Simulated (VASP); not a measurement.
# Si under biaxial strain in the (111) plane

Wanted: the response of Si to biaxial strain in the (111) plane, as a table, with a fit that predicts a row left out.

Main program and level: VASP 6.6.1; PBE; plane waves and PAW (Si), in the first sound run; inputs show where later runs differ.

**1. The structure**

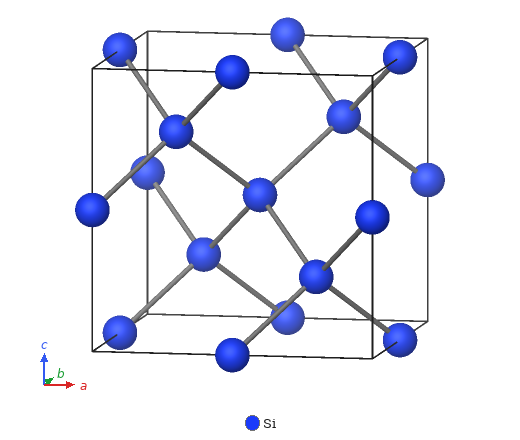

The starting structure, seen slightly off an axis (silicon blue). This picture shows the conventional cell, with its axes. Some periodic images of atoms are drawn too.

**2. Relax the crystal, PBE**

The series starts from the cell that this level prefers, so that zero strain is near zero stress.

This step took 2 runs in a row; the last is shown.

Level: PBE; plane waves and PAW (Si).

Contents of INCAR:

```
SYSTEM = Si
PREC = Accurate
ENCUT = 450
EDIFF = 1E-07
NELM = 120
ISMEAR = 0
SIGMA = 0.02
LREAL = .FALSE.
ALGO = Normal
GGA = PE
NBANDS = 10
LORBIT = 11
LWAVE = .FALSE.
LCHARG = .FALSE.
KPAR = 8
IBRION = 2
NSW = 40
ISIF = 3
EDIFFG = -0.005
POTIM = 0.4
```

Contents of POSCAR:

```
Si
1.0
    0.0000000000      2.7342232664      2.7342232664
    2.7342232664      0.0000000000      2.7342232664
    2.7342232664      2.7342232664      0.0000000000
Si
2
Direct
    0.0000000000      0.0000000000      0.0000000000
    0.2500000000      0.2500000000      0.2500000000
```

Contents of KPOINTS:

```
Automatic mesh
0
Gamma
10 10 10
0 0 0
```

PAW data sets: Si (PBE family, release 64).

Run with:

```bash
mpirun -np 8 vasp_std
```

Output:

```text
[banner, memory and clock lines left out]
running    8 mpi-ranks, on    1 nodes
[...]
|                                                                             |
|           W    W    AA    RRRRR   N    N  II  N    N   GGGG   !!!           |
|           W    W   A  A   R    R  NN   N  II  NN   N  G    G  !!!           |
|           W    W  A    A  R    R  N N  N  II  N N  N  G       !!!           |
|           W WW W  AAAAAA  RRRRR   N  N N  II  N  N N  G  GGG   !            |
|           WW  WW  A    A  R   R   N   NN  II  N   NN  G    G                |
|           W    W  A    A  R    R  N    N  II  N    N   GGGG   !!!           |
|                                                                             |
|     For optimal performance we recommend to set                             |
|       NCORE = 2 up to number-of-cores-per-socket                            |
|     NCORE specifies how many cores store one orbital (NPAR=cpu/NCORE).      |
|     This setting can greatly improve the performance of VASP for DFT.       |
[...]
|     Unfortunately you need to use the default for GW and RPA                |
|     calculations (for HF NCORE is supported but not extensively tested      |
|     yet).                                                                   |
|                                                                             |

 LDA part: xc-table for (Slater+PW92), standard interpolation
 POSCAR, INCAR and KPOINTS ok, starting setup
[...]
entering main loop
       N       E                     dE             d eps       ncg     rms          rms(c)
DAV:   1     0.508140250773E+01    0.50814E+01   -0.30203E+03   940   0.547E+02
DAV:   2    -0.105739073354E+02   -0.15655E+02   -0.14648E+02  1272   0.783E+01
DAV:   3    -0.110141970828E+02   -0.44029E+00   -0.43949E+00  1232   0.119E+01
DAV:   4    -0.110174959232E+02   -0.32988E-02   -0.32984E-02  1174   0.115E+00
[...]
DAV:  11    -0.108492326525E+02   -0.50913E-06   -0.15139E-06  1196   0.702E-03    0.282E-03
DAV:  12    -0.108492328974E+02   -0.24490E-06   -0.44986E-07  1014   0.438E-03    0.856E-04
DAV:  13    -0.108492329061E+02   -0.86809E-08   -0.26700E-09   558   0.376E-04
   1 F= -.10849233E+02 E0= -.10849233E+02  d E =-.108492E+02
[...]
reached required accuracy - stopping structural energy minimisation
```

It took 4.6 s on 8 MPI ranks of AMD EPYC 7R43, shared host; peak memory 1 GiB.

The logs omit lines about the potential files and the build; timing stands in the text.

OUTCAR, selected parts (step 2):

```text
  Total        0.0015831      0.0015831      0.0015831      0.0000000     -0.0000000      0.0000000
  in kB        0.0620424      0.0620424      0.0620424      0.0000000     -0.0000000      0.0000000
  external PRESSURE =       0.0620424 kB  Pullay stress =       0.0000000 kB

 POSITION                                       TOTAL-FORCE (eV/Angst)
 -----------------------------------------------------------------------------------
      0.00000      0.00000      0.00000        -0.000000     -0.000000     -0.000000
      1.36711      1.36711      1.36711         0.000000      0.000000      0.000000
 -----------------------------------------------------------------------------------
    total drift:                                0.000000      0.000000     -0.000000

  FREE ENERGIE OF THE ION-ELECTRON SYSTEM (eV)
  ---------------------------------------------------
  free  energy   TOTEN  =       -10.8492329061 eV

  energy  without entropy=      -10.8492329061  energy(sigma->0) =      -10.84923291

 reached required accuracy - stopping structural energy minimisation

[... 3 further parts left out ...]
[key lines of the parts left out:]
E-fermi :   5.7408
```

Read from the output:

```
energy(sigma→0) of the program : -10.8492 eV
stress, compression positive   : 0.01 along [111], 0.01 across it (mean), GPa
volume                         : 40.882 Å³
ionic steps                    : 1
```

**3. Strain along the normal, PBE**

One member in full: the plane is strained by 1 %, and the strain along the normal is moved by secant steps until the normal stress is under 0.012 GPa or five steps are spent; the atoms relax at each step.

This step took 2 runs, each at a new trial strain with the atoms of the one before; the last is shown.

Level: PBE; plane waves and PAW (Si).

Changes to INCAR since step 2:

```diff
@@ -14,7 +14,7 @@
 LCHARG = .FALSE.
-KPAR = 8
-IBRION = 2
-NSW = 40
-ISIF = 3
-EDIFFG = -0.005
-POTIM = 0.4
+KPAR = 2
+IBRION = 1
+NSW = 25
+ISIF = 2
+EDIFFG = -0.004
+POTIM = 0.3
```

Contents of POSCAR:

```
Si
1.0
   -0.0255410290      2.7360244700      2.7360244700
    2.7360244700     -0.0255410290      2.7360244700
    2.7360244700      2.7360244700     -0.0255410290
Si
2
Direct
    0.9994044888      0.9994044888      0.9994044888
    0.2505955112      0.2505955112      0.2505955112
```

KPOINTS is that of step 2.

Run with:

```bash
mpirun -np 2 vasp_std
```

Output:

```text
[banner, memory and clock lines left out]
running    2 mpi-ranks, on    1 nodes
[...]
LDA part: xc-table for (Slater+PW92), standard interpolation
 POSCAR, INCAR and KPOINTS ok, starting setup
[...]
entering main loop
       N       E                     dE             d eps       ncg     rms          rms(c)
DAV:   1     0.486495040741E+01    0.48650E+01   -0.29661E+03  2320   0.546E+02
DAV:   2    -0.105595517201E+02   -0.15425E+02   -0.14603E+02  3312   0.790E+01
DAV:   3    -0.110008802550E+02   -0.44133E+00   -0.44055E+00  2906   0.118E+01
DAV:   4    -0.110041175211E+02   -0.32373E-02   -0.32369E-02  2926   0.127E+00
[...]
DAV:  11    -0.108439941601E+02   -0.95310E-06   -0.20586E-06  2974   0.829E-03    0.319E-03
DAV:  12    -0.108439944977E+02   -0.33757E-06   -0.33631E-07  2526   0.380E-03    0.461E-04
DAV:  13    -0.108439944692E+02    0.28487E-07   -0.30165E-08  1650   0.104E-03
   1 F= -.10843994E+02 E0= -.10843994E+02  d E =-.108440E+02
 BRION: g(F)=  0.124E-05 g(S)=  0.000E+00
[...]
N       E                     dE             d eps       ncg     rms          rms(c)
DAV:   1    -0.108439951961E+02   -0.69842E-06   -0.87057E-06  2364   0.164E-02    0.998E-04
DAV:   2    -0.108439952433E+02   -0.47169E-07   -0.39421E-07  2776   0.423E-03
   2 F= -.10843995E+02 E0= -.10843995E+02  d E =-.774080E-06
 BRION: g(F)=  0.824E-07 g(S)=  0.000E+00 retain N=  1 mean eig= 1.35
 eig:   1.347
 reached required accuracy - stopping structural energy minimisation
```

Elapsed: 26 s, on 2 MPI ranks; peak memory 0.27 GiB; 48 s of CPU time.

From OUTCAR (step 3):

```text
  Total       -0.3520240     -0.3520240     -0.3520240      0.1757922      0.1757922      0.1757922
  in kB      -13.5785691    -13.5785691    -13.5785691      6.7808054      6.7808054      6.7808054
  external PRESSURE =     -13.5785691 kB  Pullay stress =       0.0000000 kB

 POSITION                                       TOTAL-FORCE (eV/Angst)
 -----------------------------------------------------------------------------------
      5.44334      5.44334      5.44334         0.000689      0.000689      0.000689
      1.36479      1.36479      1.36479        -0.000689     -0.000689     -0.000689
 -----------------------------------------------------------------------------------
    total drift:                               -0.000000     -0.000000     -0.000000

  FREE ENERGIE OF THE ION-ELECTRON SYSTEM (eV)
  ---------------------------------------------------
  free  energy   TOTEN  =       -10.8439952433 eV

  energy  without entropy=      -10.8439952433  energy(sigma->0) =      -10.84399524

[... 1 part as in an earlier step ...]

[... 3 further parts left out ...]
[key lines of the parts left out:]
E-fermi :   5.6510
```

Numbers from this step:

```
energy(sigma→0) of the program : -10.8440 eV
stress, compression positive   : 0.00 along [111], -2.04 across it (mean), GPa
ionic steps                    : 2
```

**4. Band edges, TB-mBJ with spin-orbit coupling**

Short lines in KPOINTS_OPT sample the zone centre along and across the axis, for masses, and the other valleys.

Level: TB-mBJ, spin-orbit coupling; plane waves and PAW (Si).

Contents of INCAR:

```
SYSTEM = Si
PREC = Accurate
ENCUT = 450
EDIFF = 1E-06
NELM = 150
ISMEAR = 0
SIGMA = 0.02
LREAL = .FALSE.
ALGO = Normal
METAGGA = MBJ
LASPH = .TRUE.
LNONCOLLINEAR = .TRUE.
MAGMOM = 0 0 0 0 0 0
NBANDS = 18
GGA_COMPAT = .FALSE.
LSORBIT = .TRUE.
LWAVE = .FALSE.
LCHARG = .FALSE.
KPAR = 2
```

Contents of POSCAR:

```
Si
1.0
   -0.0255410290      2.7360244700      2.7360244700
    2.7360244700     -0.0255410290      2.7360244700
    2.7360244700      2.7360244700     -0.0255410290
Si
2
Direct
    0.9994187152      0.9994187152      0.9994187152
    0.2505812848      0.2505812848      0.2505812848
```

Contents of KPOINTS:

```
Automatic mesh
0
Gamma
8 8 8
0 0 0
```

Contents of KPOINTS_OPT:

```
Line mode
6
Line-mode
Reciprocal
  0.00000000   0.00000000   0.00000000
  0.02502348   0.02502348   0.02502348

  0.00000000   0.00000000   0.00000000
 -0.01553927   0.01553927  -0.00000000

  0.31000000   0.31000000   0.00000000
  0.50000000   0.50000000   0.00000000

  0.00000000   0.31000000   0.31000000
  0.00000000   0.50000000   0.50000000

  0.45000000   0.45000000   0.45000000
  0.50000000   0.50000000   0.50000000

  0.45000000   0.00000000   0.00000000
  0.50000000   0.00000000   0.00000000

  0.42500000   0.42500000   0.00000000
  0.42479675   0.44677259   0.02177259

  0.50000000   0.50000000   0.50000000
  0.48446073   0.51553927   0.50000000
```

Run with:

```bash
mpirun -np 2 vasp_ncl
```

Output:

```text
[banner, memory and clock lines left out]
running    2 mpi-ranks, on    1 nodes
[...]
|                                                                             |
|               ----> ADVICE to this user running VASP <----                  |
|                                                                             |
|     You enforced a specific xc type in the INCAR file but a different       |
|     [... a line on the potential file left out ...]
|     I HOPE YOU KNOW WHAT YOU ARE DOING!                                     |
|                                                                             |

 LDA part: xc-table for (None), standard interpolation
 POSCAR, INCAR and KPOINTS ok, starting setup
[...]
entering main loop
       N       E                     dE             d eps       ncg     rms          rms(c)
DAV:   1     0.663390426438E+02    0.66339E+02   -0.26096E+03  2340   0.629E+02
DAV:   2     0.469564764948E+02   -0.19383E+02   -0.17747E+02  3212   0.105E+02
DAV:   3     0.461460352005E+02   -0.81044E+00   -0.80269E+00  2936   0.181E+01
DAV:   4     0.461404896192E+02   -0.55456E-02   -0.55422E-02  2902   0.197E+00
[...]
DAV:  27     0.485750548234E+02    0.60836E-05   -0.52885E-10  1296   0.188E-04    0.354E-05
DAV:  28     0.485750597759E+02    0.49525E-05   -0.56179E-11  1292   0.662E-05    0.428E-05
DAV:  29     0.485750597878E+02    0.11935E-07   -0.10476E-11  1296   0.317E-05
   1 F= 0.48575060E+02 E0= 0.48575060E+02  d E =-.486120E-24  mag=    -0.0000     0.0000     0.0000
 Start KPOINTS_OPT (optional k-point list driver)
k-point batch [1-48\48]
       N       E                     dE             ncg
DAV:   1     0.136820151317E+04   -0.69661E+04     1728
DAV:   2     0.338501363359E+03   -0.10297E+04     2292
DAV:   3     0.297225867974E+03   -0.41275E+02     2176
DAV:   4     0.296900157588E+03   -0.32571E+00     2138
DAV:   5     0.296896647418E+03   -0.35102E-02     2154
DAV:   6     0.296896586388E+03   -0.61030E-04     2220
DAV:   7     0.296896585044E+03   -0.13447E-05     1780
DAV:   8     0.296896584981E+03   -0.62385E-07     1472
```

Wall time 3.7 min (2 MPI ranks); peak memory 0.55 GiB.

Parts of OUTCAR (step 4):

```text
  LATTYP: Found a trigonal (rhomboedric) cell.
 ALAT       =     3.8694072085
 COS(alpha) =     0.4906435338

 Subroutine GETGRP returns: Found 12 space group operations
 (whereof  6 operations were pure point group operations)

The static configuration has the point symmetry C_3v.
 The point group associated with its full space group is D_3d.

 Found     65 irreducible k-points:

   k-points           NKPTS =     65   k-points in BZ     NKDIM =     65   number of bands    NBANDS=     18

   dimension x,y,z NGX =    28 NGY =   28 NGZ =   28
   dimension x,y,z NGXF=    56 NGYF=   56 NGZF=   56

   ENCUT  =  450.0 eV  33.07 Ry    5.75 a.u.   6.69  6.69  6.69*2*pi/ulx,y,z

   NELECT =       8.0000    total number of electrons

 E-fermi :   5.1998

 k-point     1 :       0.0000    0.0000    0.0000
  band No.  band energies     occupation
    ...
      4       4.9234      1.00000
      5       4.9565      1.00000
      6       4.9565      1.00000
      7       5.0653      1.00000
      8       5.0653      1.00000
      9       8.1002      0.00000
     10       8.1002      0.00000
     11       8.1246      0.00000
     12       8.1246      0.00000
     13       8.2169      0.00000
    ...

 k-point     2 :       0.1250    0.0000   -0.0000
  band No.  band energies     occupation
    ...
      4       3.5054      1.00000
      5       4.7019      1.00000
      6       4.7019      1.00000
      7       4.8027      1.00000
      8       4.8027      1.00000
      9       8.0564      0.00000
     10       8.0564      0.00000
     11       8.4982      0.00000
     12       8.4982      0.00000
     13       8.6355      0.00000
    ...

  Total       22.4877615     22.4877615     22.4877615      0.1852074      0.1852074      0.1852074
  in kB      867.4170888    867.4170888    867.4170888      7.1439766      7.1439766      7.1439766
  external PRESSURE =     867.4170888 kB  Pullay stress =       0.0000000 kB

 POSITION                                       TOTAL-FORCE (eV/Angst)
 -----------------------------------------------------------------------------------
      5.44334      5.44334      5.44334         0.106394      0.106394      0.106394
      1.36479      1.36479      1.36479        -0.106394     -0.106394     -0.106394
 -----------------------------------------------------------------------------------
    total drift:                               -0.000000     -0.000000     -0.000000

  FREE ENERGIE OF THE ION-ELECTRON SYSTEM (eV)
  ---------------------------------------------------
  free  energy   TOTEN  =        48.5750597878 eV

  energy  without entropy=       48.5750597878  energy(sigma->0) =       48.57505979

 Spin-Orbit-Coupling matrix elements
 Ion:    1  E_soc:     -0.0003252
 Ion:    2  E_soc:     -0.0003252

[... 1 part as in an earlier step ...]

[... 7 further parts left out ...]
```

**5. Band edges, r2SCAN with spin-orbit coupling**

Short lines in KPOINTS_OPT sample the zone centre along and across the axis, for masses, and the other valleys.

Level: r2SCAN, spin-orbit coupling; plane waves and PAW (Si).

Changes to INCAR since step 4:

```diff
@@ -4,3 +4,3 @@
 EDIFF = 1E-06
-NELM = 150
+NELM = 100
 ISMEAR = 0
@@ -9,3 +9,3 @@
 ALGO = Normal
-METAGGA = MBJ
+METAGGA = R2SCAN
 LASPH = .TRUE.
```

POSCAR is that of step 4.

KPOINTS is that of step 4.

KPOINTS_OPT is that of step 4.

Run with:

```bash
mpirun -np 2 vasp_ncl
```

Output:

```text
[banner, memory and clock lines left out]
running    2 mpi-ranks, on    1 nodes
[...]
[... a notice as in an earlier step ...]

 LDA part: xc-table for (None), standard interpolation
 POSCAR, INCAR and KPOINTS ok, starting setup
[...]
entering main loop
       N       E                     dE             d eps       ncg     rms          rms(c)
DAV:   1     0.227744269114E+01    0.22774E+01   -0.26938E+03  2340   0.646E+02
DAV:   2    -0.178480422140E+02   -0.20125E+02   -0.18442E+02  3226   0.109E+02
DAV:   3    -0.186951465672E+02   -0.84710E+00   -0.83798E+00  2946   0.188E+01
DAV:   4    -0.187036779748E+02   -0.85314E-02   -0.85263E-02  3002   0.247E+00
[...]
DAV:  10    -0.175334905664E+02    0.18863E-04   -0.31105E-05  2724   0.480E-02    0.343E-02
DAV:  11    -0.175335013163E+02   -0.10750E-04   -0.29010E-06  2678   0.161E-02    0.139E-02
DAV:  12    -0.175335021771E+02   -0.86079E-06   -0.70308E-07  2076   0.709E-03
   1 F= -.17533502E+02 E0= -.17533502E+02  d E =-.132634E-25  mag=    -0.0000     0.0000     0.0000
 Start KPOINTS_OPT (optional k-point list driver)
k-point batch [1-48\48]
       N       E                     dE             ncg
DAV:   1     0.139190227882E+04   -0.69424E+04     1728
DAV:   2     0.363572717624E+03   -0.10283E+04     2296
DAV:   3     0.323081000768E+03   -0.40492E+02     2178
DAV:   4     0.322644926738E+03   -0.43607E+00     2214
DAV:   5     0.322637410899E+03   -0.75158E-02     2162
DAV:   6     0.322637223209E+03   -0.18769E-03     2284
DAV:   7     0.322637217214E+03   -0.59944E-05     1792
DAV:   8     0.322637216907E+03   -0.30711E-06     1494
```

It took 7 min on 2 MPI ranks; peak memory 0.55 GiB; 14 min of CPU time.

OUTCAR, selected parts (step 5):

```text
  Total       -0.7468914     -0.7468914     -0.7468914      0.1878344      0.1878344      0.1878344
  in kB      -28.8097308    -28.8097308    -28.8097308      7.2453082      7.2453082      7.2453082
  external PRESSURE =     -28.8097308 kB  Pullay stress =       0.0000000 kB

 POSITION                                       TOTAL-FORCE (eV/Angst)
 -----------------------------------------------------------------------------------
      5.44334      5.44334      5.44334         0.005704      0.005704      0.005704
      1.36479      1.36479      1.36479        -0.005704     -0.005704     -0.005704
 -----------------------------------------------------------------------------------
    total drift:                               -0.000000     -0.000000     -0.000000

  FREE ENERGIE OF THE ION-ELECTRON SYSTEM (eV)
  ---------------------------------------------------
  free  energy   TOTEN  =       -17.5335021771 eV

  energy  without entropy=      -17.5335021771  energy(sigma->0) =      -17.53350218

[... 2 parts as in an earlier step ...]

[... 1 further part left out ...]
[key lines of the parts left out:]
E-fermi :   5.5961
```

Read from the output:

- energy(sigma→0) of the program: -17.5335 eV
- stress, compression positive: -1.43 along [111], -3.61 across it (mean), GPa

The run ends at a pressure of -2.88 GPa, with forces up to 0.0099 eV/Å.

[end of part 1 of 2]

[Lines on the potential files, build, host, timing and source positions are cut from VASP's logs without a mark.]

[Logs are printed without paths, hosts, clocks, repeated set-up lines and the standing remarks that a program may print on its own settings, such as how far it seeks lower states.]

[Hosts, paths, dates, database ids (printed as entryN), source tags and the programs' standing remarks are cut or masked in the printed files.]

[In band tables of VASP the shares of atoms and orbitals are scaled to a sum of 1 inside the atoms' spheres.]
